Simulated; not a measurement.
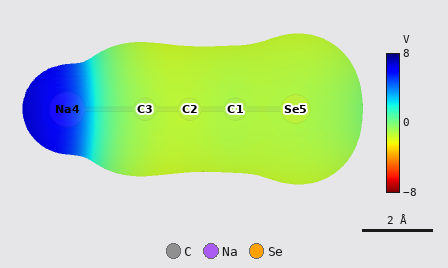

C$_{3}$NaSe (SMILES [Na][C]#C[C]=[Se]) (doublet). The electrostatic potential painted on the density surface at 0.002 e/bohr³, seen across its widest extent; red is negative and blue positive.

Geometry: B3LYP-D3(BJ)/def2-SVP.

Level of theory: isolated molecule in a Gaussian basis; Kohn-Sham density functional theory, functional PBE0.

```xyz
5

C     0.0000    0.0000   -1.3974
C     0.0000    0.0000   -0.0872
C     0.0000    0.0000    1.1887
Na    0.0000    0.0000    3.4142
Se    0.0000    0.0000   -3.1183
```

Where is the surface potential most negative and most positive?

Answer. The most negative region (about −1.7 V) lies over C2 and C3, the most positive (about +6.8 V) over Na4.

Cost: the run behind this (5 atoms in its input) took 28 s of wall time on 2 threads of Arm Neoverse V2. The host was shared with other jobs. The program was a development build.
